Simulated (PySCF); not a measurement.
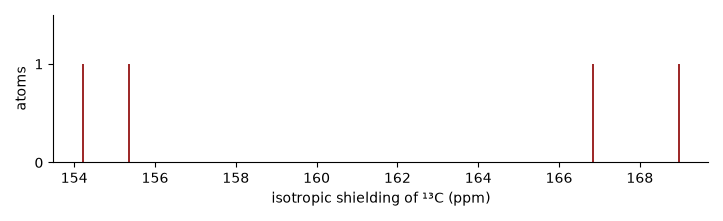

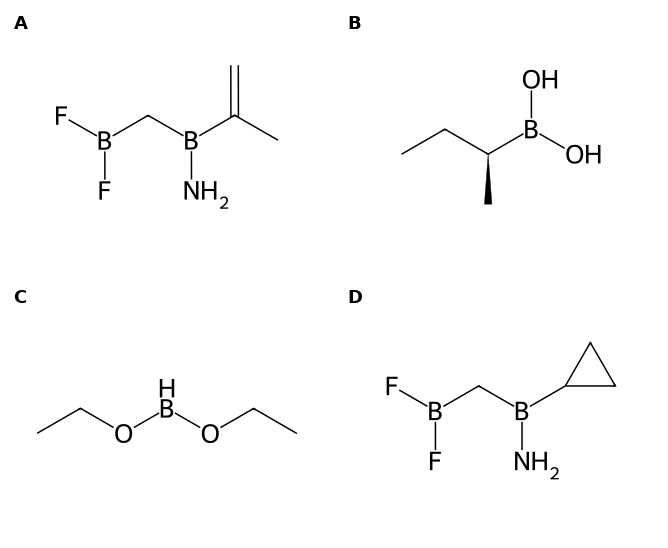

The sticks are computed shieldings of one of the molecules, for one fixed geometry (GFN2-xTB) with near-equal lines merged to their mean. Low shielding means a high chemical shift. Method: GIAO PBE0/pcSseg-1 NMR shielding, non-relativistic, gas phase (PySCF 2.14.0).

Match the spectrum to a structure.

Answer. B, `CC[C@H](C)B(O)O`. Its 4 C atoms give lines at 154.2, 155.4, 166.9, 169.0 ppm.

The geometry is semi-empirical. Around B such bond lengths and angles can be off by a tenth of an ångström or more and by several degrees, and values that hang on the shape move with them.

Cost: 4 timed runs behind this (PBE0/pcSseg-1 NMR shielding; inputs of 18 atoms) took 25 to 45 s of wall time each, on one thread of Arm Neoverse V1. The hosts were shared with other jobs.
